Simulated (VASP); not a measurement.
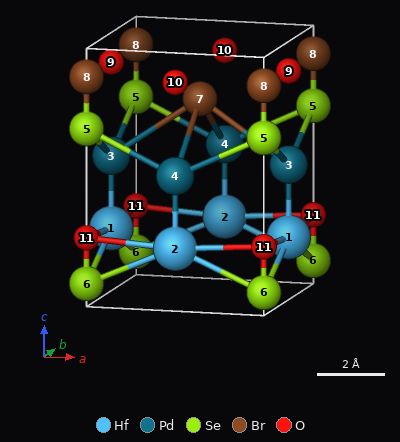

Figure 1. The input geometry (ball-and-stick view of the cell of the calculation, seen slightly off an axis; atoms are numbered from 1 in the order of the input).

Geometry relaxation of Hf₂Pd₂Se₂Br₂O₃ (part 1 of 5)

- system: Hf₂Pd₂Se₂Br₂O₃ (11 atoms in the cell)
- method: Kohn-Sham DFT of a periodic cell, PBE, VASP PAW PBE potentials, recommended, no spin polarisation (VASP 6.6.1)

The structure was built on a prototype by a generator; it need not be a known phase. The run did not end well.

**OSZICAR**
```
N       E                     dE             d eps       ncg     rms          rms(c)
DAV:   1     0.596138076000E+03    0.59614E+03   -0.41250E+04   624   0.146E+03
DAV:   2     0.247692810546E+02   -0.57137E+03   -0.54819E+03   756   0.334E+02
DAV:   3    -0.309198879046E+02   -0.55689E+02   -0.54557E+02   792   0.891E+01
DAV:   4    -0.325347840297E+02   -0.16149E+01   -0.16064E+01   752   0.154E+01
DAV:   5    -0.325852085010E+02   -0.50424E-01   -0.50381E-01   856   0.243E+00    0.660E+01
RMM:   6    -0.286529345925E+02    0.39323E+01   -0.40916E+01   668   0.194E+01    0.642E+01
RMM:   7    -0.237061626142E+02    0.49468E+01   -0.30079E+01   633   0.176E+01    0.342E+01
RMM:   8    -0.187628594678E+02    0.49433E+01   -0.57579E+00   624   0.102E+01    0.101E+01
RMM:   9    -0.171719512684E+02    0.15909E+01   -0.37144E+00   642   0.611E+00    0.300E+00
RMM:  10    -0.171163360622E+02    0.55615E-01   -0.11474E+00   735   0.246E+00    0.381E+00
RMM:  11    -0.170657862415E+02    0.50550E-01   -0.18281E-01   700   0.135E+00    0.206E+00
RMM:  12    -0.170650364456E+02    0.74980E-03   -0.69822E-02   676   0.841E-01    0.125E+00
RMM:  13    -0.170577873357E+02    0.72491E-02   -0.31963E-02   653   0.640E-01    0.565E-01
RMM:  14    -0.170586529757E+02   -0.86564E-03   -0.14211E-02   766   0.312E-01    0.200E-01
RMM:  15    -0.170589121014E+02   -0.25913E-03   -0.30606E-03   736   0.127E-01    0.149E-01
RMM:  16    -0.170590289158E+02   -0.11681E-03   -0.74430E-04   543   0.656E-02    0.852E-02
RMM:  17    -0.170590415975E+02   -0.12682E-04   -0.43283E-04   455   0.581E-02
   1 F= -.17059042E+02 E0= -.17004475E+02  d E =-.170590E+02
       N       E                     dE             d eps       ncg     rms          rms(c)
DAV:   1    -0.276716796434E+03   -0.25966E+03   -0.13290E+04   720   0.476E+02    0.739E+02
RMM:   2     0.237965801146E+03    0.51468E+03   -0.12153E+03   820   0.154E+02    0.201E+02
RMM:   3     0.391071378630E+03    0.15311E+03   -0.35181E+02   964   0.922E+01    0.121E+02
RMM:   4     0.424067931382E+03    0.32997E+02   -0.23910E+02  1068   0.598E+01    0.116E+02
RMM:   5     0.433015992025E+03    0.89481E+01   -0.14195E+02  1120   0.512E+01    0.824E+01
RMM:   6     0.387543517928E+03   -0.45472E+02   -0.18533E+02  1037   0.505E+01    0.120E+02
RMM:   7     0.404570582660E+03    0.17027E+02   -0.54795E+01  1082   0.402E+01    0.741E+01
RMM:   8     0.417455723567E+03    0.12885E+02   -0.46738E+01  1073   0.409E+01    0.561E+01
RMM:   9     0.422131774818E+03    0.46761E+01   -0.22483E+01  1116   0.360E+01    0.634E+01
RMM:  10     0.403490090868E+03   -0.18642E+02   -0.30053E+01  1100   0.327E+01    0.101E+02
RMM:  11     0.374650641678E+03   -0.28839E+02   -0.32414E+01  1083   0.455E+01    0.720E+01
RMM:  12     0.381621881305E+03    0.69712E+01    0.67052E+00  1121   0.368E+01    0.763E+01
RMM:  13     0.401537096553E+03    0.19915E+02    0.43592E+00  1120   0.329E+01    0.928E+01
RMM:  14     0.401848188505E+03    0.31109E+00    0.17683E+00  1135   0.305E+01    0.101E+02
RMM:  15     0.400189330624E+03   -0.16589E+01    0.32468E+00  1137   0.289E+01    0.107E+02
RMM:  16     0.399527035019E+03   -0.66230E+00    0.36643E+00  1133   0.278E+01    0.113E+02
RMM:  17     0.400234077462E+03    0.70704E+00    0.14255E+00  1132   0.270E+01    0.116E+02
RMM:  18     0.400189273447E+03   -0.44804E-01   -0.12214E+00  1132   0.261E+01    0.122E+02
RMM:  19     0.404591412102E+03    0.44021E+01   -0.89075E+00  1112   0.258E+01    0.135E+02
RMM:  20     0.403884067019E+03   -0.70735E+00   -0.44642E+00  1139   0.249E+01    0.135E+02
RMM:  21     0.411700030887E+03    0.78160E+01    0.20563E+00  1060   0.245E+01    0.118E+02
RMM:  22     0.422207901725E+03    0.10508E+02   -0.45223E+00  1100   0.232E+01    0.122E+02
RMM:  23     0.431356865135E+03    0.91490E+01   -0.39737E+00  1140   0.220E+01    0.111E+02
RMM:  24     0.431204049352E+03   -0.15282E+00   -0.46319E+00  1148   0.208E+01    0.112E+02
RMM:  25     0.430221092472E+03   -0.98296E+00   -0.39681E+00  1146   0.201E+01    0.116E+02
RMM:  26     0.431787004992E+03    0.15659E+01   -0.48651E+00  1143   0.195E+01    0.117E+02
RMM:  27     0.431022806734E+03   -0.76420E+00   -0.45160E+00  1147   0.189E+01    0.119E+02
RMM:  28     0.432047358654E+03    0.10246E+01   -0.35577E+00  1135   0.186E+01    0.114E+02
RMM:  29     0.432473684898E+03    0.42633E+00   -0.55514E+00  1122   0.188E+01    0.106E+02
RMM:  30     0.434180366018E+03    0.17067E+01   -0.59135E+00  1130   0.178E+01    0.102E+02
RMM:  31     0.434500732218E+03    0.32037E+00   -0.14603E+01  1106   0.177E+01    0.975E+01
RMM:  32     0.433940367767E+03   -0.56036E+00   -0.72483E+00  1153   0.169E+01    0.973E+01
RMM:  33     0.433174868815E+03   -0.76550E+00   -0.68430E+00  1144   0.164E+01    0.980E+01
RMM:  34     0.435213777836E+03    0.20389E+01   -0.19541E+00  1112   0.156E+01    0.857E+01
RMM:  35     0.434891252236E+03   -0.32253E+00   -0.24887E+00  1124   0.149E+01    0.852E+01
RMM:  36     0.434923349148E+03    0.32097E-01   -0.27011E+00  1137   0.145E+01    0.827E+01
RMM:  37     0.434960749223E+03    0.37400E-01   -0.23403E+00  1152   0.141E+01    0.818E+01
RMM:  38     0.434765154600E+03   -0.19559E+00   -0.17362E+00  1129   0.138E+01    0.804E+01
RMM:  39     0.434684708517E+03   -0.80446E-01   -0.24634E+00  1153   0.135E+01    0.810E+01
RMM:  40     0.434387421727E+03   -0.29729E+00   -0.20663E+00  1137   0.132E+01    0.789E+01
RMM:  41     0.434371559788E+03   -0.15862E-01   -0.18585E+00  1151   0.129E+01    0.772E+01
RMM:  42     0.434131403701E+03   -0.24016E+00   -0.19264E+00  1145   0.126E+01    0.756E+01
RMM:  43     0.434155080320E+03    0.23677E-01   -0.24696E+00  1110   0.125E+01    0.653E+01
RMM:  44     0.434231715906E+03    0.76636E-01   -0.67238E-01  1158   0.119E+01    0.653E+01
RMM:  45     0.434159888028E+03   -0.71828E-01   -0.13629E+00  1146   0.116E+01    0.652E+01
RMM:  46     0.434087075836E+03   -0.72812E-01   -0.90081E-01  1141   0.114E+01    0.647E+01
RMM:  47     0.431676083816E+03   -0.24110E+01   -0.65493E+00  1133   0.114E+01    0.588E+01
RMM:  48     0.431464671362E+03   -0.21141E+00   -0.21358E+00  1114   0.108E+01    0.572E+01
RMM:  49     0.431592513207E+03    0.12784E+00   -0.16867E+00  1119   0.105E+01    0.539E+01
RMM:  50     0.430462654045E+03   -0.11299E+01   -0.22388E+00  1106   0.103E+01    0.588E+01
RMM:  51     0.430204317483E+03   -0.25834E+00   -0.19940E+00  1110   0.103E+01    0.634E+01
RMM:  52     0.430717167380E+03    0.51285E+00   -0.98087E-01  1129   0.104E+01    0.604E+01
RMM:  53     0.430502665019E+03   -0.21450E+00   -0.23067E+00  1126   0.110E+01    0.557E+01
RMM:  54     0.430427307625E+03   -0.75357E-01    0.12880E-01  1124   0.972E+00    0.582E+01
RMM:  55     0.429357076799E+03   -0.10702E+01   -0.35720E+00  1122   0.977E+00    0.582E+01
RMM:  56     0.427769998088E+03   -0.15871E+01   -0.64841E+00  1115   0.104E+01    0.618E+01
RMM:  57     0.424313847995E+03   -0.34562E+01   -0.11603E+01  1141   0.122E+01    0.764E+01
RMM:  58     0.425670683805E+03    0.13568E+01    0.50290E+00  1136   0.104E+01    0.680E+01
RMM:  59     0.425652324684E+03   -0.18359E-01   -0.25593E+00  1121   0.970E+00    0.680E+01
RMM:  60     0.425919292074E+03    0.26697E+00    0.11051E-01  1118   0.899E+00
   2 F= 0.42591929E+03 E0= 0.42593778E+03  d E =0.442978E+03
       N       E                     dE             d eps       ncg     rms          rms(c)
DAV:   1    -0.372162414068E+03   -0.79781E+03   -0.11484E+04   824   0.438E+02    0.202E+02
RMM:   2     0.107480113767E+03    0.47964E+03   -0.96807E+02   912   0.145E+02    0.179E+02
RMM:   3     0.145922561580E+03    0.38442E+02   -0.30937E+02   987   0.774E+01    0.158E+02
RMM:   4     0.159521256854E+03    0.13599E+02   -0.19640E+02   953   0.545E+01    0.642E+01
RMM:   5     0.163614497153E+03    0.40932E+01   -0.13028E+02  1009   0.399E+01    0.276E+01
RMM:   6     0.159301826810E+03   -0.43127E+01   -0.70371E+01  1047   0.267E+01    0.158E+01
RMM:   7     0.158599907249E+03   -0.70192E+00   -0.27157E+01  1054   0.187E+01    0.101E+01
RMM:   8     0.158352015401E+03   -0.24789E+00   -0.73566E+00  1066   0.146E+01    0.779E+00
RMM:   9     0.157363843831E+03   -0.98817E+00   -0.13889E+01  1064   0.134E+01    0.674E+00
RMM:  10     0.156599598936E+03   -0.76424E+00   -0.92551E+00  1072   0.120E+01    0.493E+00
RMM:  11     0.156031318608E+03   -0.56828E+00   -0.60759E+00  1103   0.108E+01    0.605E+00
RMM:  12     0.155578224204E+03   -0.45309E+00   -0.40306E+00  1101   0.100E+01    0.962E+00
RMM:  13     0.154962488442E+03   -0.61574E+00   -0.71998E+00  1063   0.952E+00    0.744E+00
RMM:  14     0.154402891407E+03   -0.55960E+00   -0.63238E+00  1071   0.921E+00    0.574E+00
RMM:  15     0.154029613094E+03   -0.37328E+00   -0.34650E+00  1096   0.868E+00    0.645E+00
RMM:  16     0.153801768425E+03   -0.22784E+00   -0.22140E+00  1126   0.828E+00    0.777E+00
RMM:  17     0.153465578633E+03   -0.33619E+00   -0.32318E+00  1111   0.800E+00    0.102E+01
RMM:  18     0.153381273869E+03   -0.84305E-01   -0.11327E+00  1090   0.771E+00    0.104E+01
RMM:  19     0.153219699093E+03   -0.16157E+00   -0.17469E+00  1072   0.745E+00    0.946E+00
RMM:  20     0.153034563592E+03   -0.18514E+00   -0.17743E+00  1071   0.722E+00    0.126E+01
RMM:  21     0.152887439273E+03   -0.14712E+00   -0.14539E+00  1048   0.700E+00    0.142E+01
RMM:  22     0.152765920714E+03   -0.12152E+00   -0.12738E+00  1067   0.685E+00    0.161E+01
RMM:  23     0.152588155480E+03   -0.17777E+00   -0.17524E+00  1087   0.667E+00    0.168E+01
RMM:  24     0.152373311250E+03   -0.21484E+00   -0.21788E+00  1030   0.647E+00    0.186E+01
RMM:  25     0.152186263033E+03   -0.18705E+00   -0.17805E+00  1026   0.630E+00    0.207E+01
RMM:  26     0.152033410134E+03   -0.15285E+00   -0.14345E+00  1015   0.615E+00    0.223E+01
RMM:  27     0.151902269625E+03   -0.13114E+00   -0.12188E+00  1014   0.601E+00    0.241E+01
RMM:  28     0.151769765625E+03   -0.13250E+00   -0.11957E+00  1028   0.587E+00    0.261E+01
RMM:  29     0.151643650046E+03   -0.12612E+00   -0.12904E+00  1058   0.575E+00    0.281E+01
RMM:  30     0.151469931074E+03   -0.17372E+00   -0.18173E+00  1076   0.570E+00    0.299E+01
RMM:  31     0.151362714740E+03   -0.10722E+00   -0.11247E+00  1075   0.551E+00    0.314E+01
RMM:  32     0.151249789554E+03   -0.11293E+00   -0.11192E+00  1055   0.535E+00    0.327E+01
RMM:  33     0.151160755588E+03   -0.89034E-01   -0.87307E-01  1043   0.524E+00    0.343E+01
RMM:  34     0.151070536966E+03   -0.90219E-01   -0.89712E-01  1025   0.514E+00    0.356E+01
RMM:  35     0.150990445712E+03   -0.80091E-01   -0.78858E-01  1016   0.504E+00    0.371E+01
RMM:  36     0.150907914173E+03   -0.82532E-01   -0.82255E-01  1012   0.496E+00    0.382E+01
RMM:  37     0.150828894171E+03   -0.79020E-01   -0.77151E-01  1001   0.488E+00    0.396E+01
RMM:  38     0.150748303402E+03   -0.80591E-01   -0.80041E-01   998   0.480E+00    0.407E+01
RMM:  39     0.150671509082E+03   -0.76794E-01   -0.76944E-01   997   0.473E+00    0.419E+01
RMM:  40     0.150593101803E+03   -0.78407E-01   -0.76249E-01   995   0.466E+00    0.431E+01
RMM:  41     0.150512376180E+03   -0.80726E-01   -0.81136E-01   992   0.459E+00    0.442E+01
RMM:  42     0.150430529142E+03   -0.81847E-01   -0.78280E-01   998   0.453E+00    0.453E+01
RMM:  43     0.150344330449E+03   -0.86199E-01   -0.85827E-01   987   0.447E+00    0.464E+01
RMM:  44     0.150258103025E+03   -0.86227E-01   -0.85935E-01   989   0.442E+00    0.474E+01
RMM:  45     0.150175752394E+03   -0.82351E-01   -0.78983E-01   992   0.435E+00    0.486E+01
RMM:  46     0.150091960150E+03   -0.83792E-01   -0.81072E-01   991   0.430E+00    0.496E+01
RMM:  47     0.149958841836E+03   -0.13312E+00   -0.14632E+00  1091   0.444E+00    0.497E+01
RMM:  48     0.149886832798E+03   -0.72009E-01   -0.44339E-01  1067   0.426E+00    0.517E+01
RMM:  49     0.149774544292E+03   -0.11229E+00   -0.57540E-01  1062   0.424E+00    0.540E+01
RMM:  50     0.149723285752E+03   -0.51259E-01   -0.39744E-01  1041   0.418E+00    0.554E+01
RMM:  51     0.149668617525E+03   -0.54668E-01   -0.34093E-01  1073   0.419E+00    0.565E+01
RMM:  52     0.149676047307E+03    0.74298E-02   -0.20018E-01  1077   0.412E+00    0.568E+01
RMM:  53     0.149658023450E+03   -0.18024E-01   -0.21938E-01  1073   0.404E+00    0.572E+01
RMM:  54     0.149639314615E+03   -0.18709E-01   -0.24329E-01  1044   0.397E+00    0.580E+01
RMM:  55     0.149618504761E+03   -0.20810E-01   -0.26133E-01  1028   0.389E+00    0.587E+01
RMM:  56     0.149600234690E+03   -0.18270E-01   -0.24569E-01  1047   0.384E+00    0.590E+01
RMM:  57     0.149585260312E+03   -0.14974E-01   -0.15990E-01  1085   0.389E+00    0.578E+01
RMM:  58     0.149561963700E+03   -0.23297E-01   -0.26092E-01  1063   0.378E+00    0.591E+01
RMM:  59     0.149562081826E+03    0.11813E-03   -0.27122E-01  1028   0.369E+00    0.589E+01
RMM:  60     0.149533316333E+03   -0.28765E-01   -0.40062E-01   995   0.362E+00
   3 F= 0.14953332E+03 E0= 0.14956589E+03  d E =0.166592E+03
       N       E                     dE             d eps       ncg     rms          rms(c)
DAV:   1    -0.194887439236E+03   -0.34445E+03   -0.34266E+03  1080   0.837E+01    0.209E+03
RMM:   2    -0.104920613824E+02    0.18440E+03   -0.10110E+03   891   0.115E+02    0.850E+02
RMM:   3    -0.273825959649E+02   -0.16891E+02   -0.22960E+02   785   0.535E+01    0.611E+02
RMM:   4    -0.268214041895E+02    0.56119E+00   -0.11657E+02   844   0.271E+01    0.552E+02
RMM:   5    -0.239955818726E+02    0.28258E+01   -0.69502E+01   868   0.184E+01    0.412E+02
RMM:   6    -0.371021107823E+02   -0.13107E+02   -0.89238E+01   924   0.187E+01    0.811E+01
RMM:   7    -0.479059472189E+02   -0.10804E+02   -0.47009E+01   947   0.110E+01    0.103E+02
RMM:   8    -0.412753961355E+02    0.66306E+01   -0.39503E+01   861   0.115E+01    0.287E+01
RMM:   9    -0.349284080467E+02    0.63470E+01   -0.32051E+01   857   0.124E+01    0.121E+01
RMM:  10    -0.368006746405E+02   -0.18723E+01   -0.18264E+01   879   0.664E+00    0.979E+00
RMM:  11    -0.375204291005E+02   -0.71975E+00   -0.16367E+01   889   0.559E+00    0.895E+00
RMM:  12    -0.384151749960E+02   -0.89475E+00   -0.12229E+01   923   0.413E+00    0.867E+00
RMM:  13    -0.387763378600E+02   -0.36116E+00   -0.81342E+00   896   0.329E+00    0.785E+00
RMM:  14    -0.393948635528E+02   -0.61853E+00   -0.62818E+00   892   0.248E+00    0.804E+00
RMM:  15    -0.396164421208E+02   -0.22158E+00   -0.43552E+00   856   0.212E+00    0.855E+00
RMM:  16    -0.403377288645E+02   -0.72129E+00   -0.74165E+00  1024   0.514E+00    0.129E+01
RMM:  17    -0.401580459962E+02    0.17968E+00   -0.44334E+00   954   0.326E+00    0.115E+01
RMM:  18    -0.392233891498E+02    0.93466E+00   -0.36439E+00   954   0.320E+00    0.329E+00
RMM:  19    -0.395106326766E+02   -0.28724E+00   -0.24685E+00   927   0.283E+00    0.376E+00
RMM:  20    -0.396496155737E+02   -0.13898E+00   -0.15044E+00   891   0.139E+00    0.360E+00
RMM:  21    -0.395076800727E+02    0.14194E+00   -0.82224E-01   858   0.159E+00    0.871E-01
RMM:  22    -0.395581296031E+02   -0.50450E-01   -0.46362E-01   911   0.671E-01    0.114E+00
RMM:  23    -0.395805678912E+02   -0.22438E-01   -0.20444E-01   842   0.439E-01    0.127E+00
RMM:  24    -0.396222838219E+02   -0.41716E-01   -0.22239E-01   817   0.653E-01    0.210E+00
RMM:  25    -0.396100576594E+02    0.12226E-01   -0.11032E-01   722   0.375E-01    0.141E+00
RMM:  26    -0.396108086818E+02   -0.75102E-03   -0.93605E-02   763   0.270E-01    0.756E-01
RMM:  27    -0.396189065957E+02   -0.80979E-02   -0.50489E-02   827   0.287E-01    0.107E+00
RMM:  28    -0.396190176584E+02   -0.11106E-03   -0.54481E-02   753   0.252E-01    0.336E-01
RMM:  29    -0.396246633108E+02   -0.56457E-02   -0.45005E-02   687   0.134E-01    0.270E-01
RMM:  30    -0.396291267603E+02   -0.44634E-02   -0.41732E-02   588   0.105E-01    0.182E-01
RMM:  31    -0.396337469223E+02   -0.46202E-02   -0.40164E-02   587   0.924E-02    0.194E-01
RMM:  32    -0.396384544774E+02   -0.47076E-02   -0.43331E-02   583   0.879E-02    0.145E-01
RMM:  33    -0.396432054242E+02   -0.47509E-02   -0.42574E-02   464   0.732E-02    0.161E-01
RMM:  34    -0.396483595052E+02   -0.51541E-02   -0.47099E-02   429   0.600E-02    0.778E-02
RMM:  35    -0.396535230514E+02   -0.51635E-02   -0.46711E-02   367   0.565E-02    0.891E-02
RMM:  36    -0.396591259840E+02   -0.56029E-02   -0.51540E-02   378   0.530E-02    0.185E-01
RMM:  37    -0.396645332853E+02   -0.54073E-02   -0.49924E-02   328   0.480E-02    0.252E-01
RMM:  38    -0.396715717903E+02   -0.70385E-02   -0.61897E-02   261   0.449E-02    0.285E-01
RMM:  39    -0.396775717470E+02   -0.60000E-02   -0.55006E-02   292   0.494E-02    0.280E-01
RMM:  40    -0.396836971506E+02   -0.61254E-02   -0.56656E-02   264   0.436E-02    0.339E-01
RMM:  41    -0.396886189858E+02   -0.49218E-02   -0.46916E-02   265   0.418E-02    0.371E-01
RMM:  42    -0.396933422950E+02   -0.47233E-02   -0.44607E-02   285   0.396E-02    0.427E-01
RMM:  43    -0.396968408410E+02   -0.34985E-02   -0.34464E-02   213   0.349E-02    0.443E-01
RMM:  44    -0.396997894644E+02   -0.29486E-02   -0.28918E-02   233   0.323E-02    0.466E-01
RMM:  45    -0.397022088066E+02   -0.24193E-02   -0.22938E-02   235   0.307E-02    0.498E-01
RMM:  46    -0.397039508757E+02   -0.17421E-02   -0.17309E-02   220   0.276E-02    0.506E-01
```

Time and hardware: the PBE cell relaxation behind this (11 atoms in its input) lasted 3.6 min of wall time on 4 MPI ranks of Intel Xeon Platinum 8559C (Emerald Rapids). The command was `mpirun -np 4 vasp_std > vasp.out`. The host was shared with other jobs, which can slow a run.
